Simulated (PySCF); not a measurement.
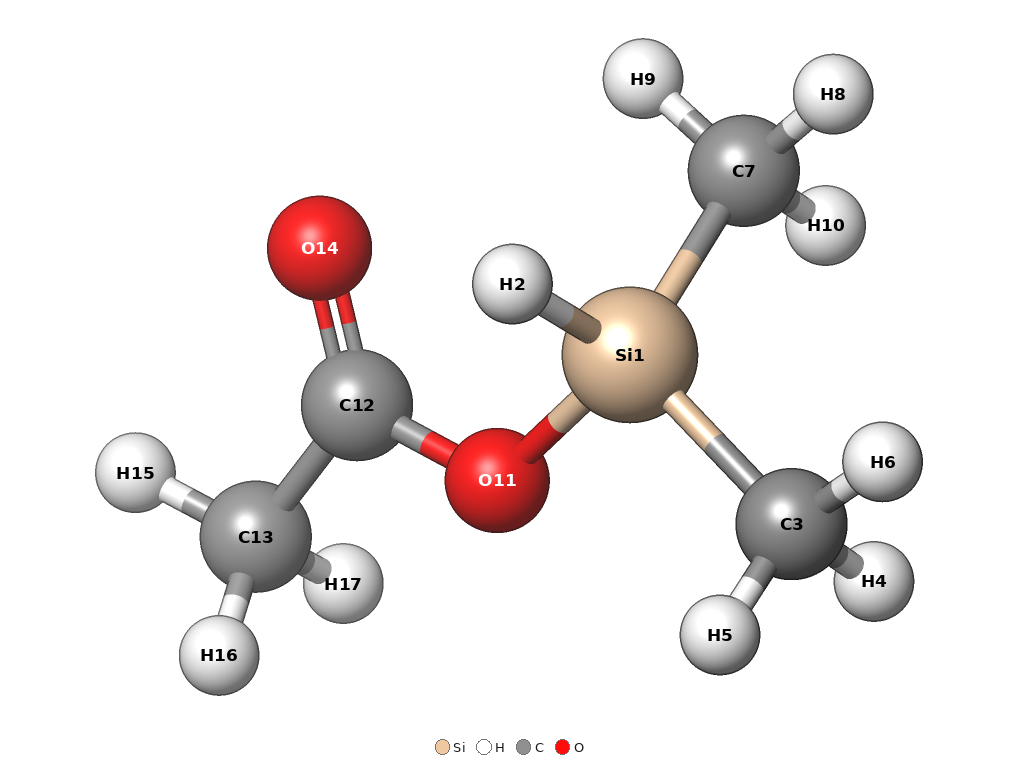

The computed structure is the end point of a PBE0-D3(BJ)/def2-SVP optimisation. No frequency run is at hand to confirm it as a minimum. Properties computed with B3LYP/pcJ-1 indirect spin-spin coupling, non-relativistic, gas phase (PySCF 2.14.0). Isotopes: 13C, 1H, 17O, 29Si.

Give the spin–spin coupling constants of these pairs, with the number of bonds between them: Si1/C7, Si1/H2, Si1/C3, Si1/O11, Si1/H10, Si1/H9, Si1/H4, Si1/C12, Si1/H5, Si1/C13, Si1/O14.

```csv
pair,bonds apart,J (Hz)
"Si1, C7",1,−57.8
"Si1, H2",1,−235.3
"Si1, C3",1,−59.2
"Si1, O11",1,−31.3
"Si1, H10",2,8.1
"Si1, H9",2,9.4
"Si1, H4",2,8.7
"Si1, C12",2,2.8
"Si1, H5",2,8.3
"Si1, C13",3,−2.1
"Si1, O14",3,2.1
```

Timing: the B3LYP/pcJ-1 indirect spin-spin coupling run behind this (17 atoms in its input) needed 1.7 min of wall time on one thread of AMD EPYC, with a peak memory of 1.3 GiB. The host was shared with other jobs.
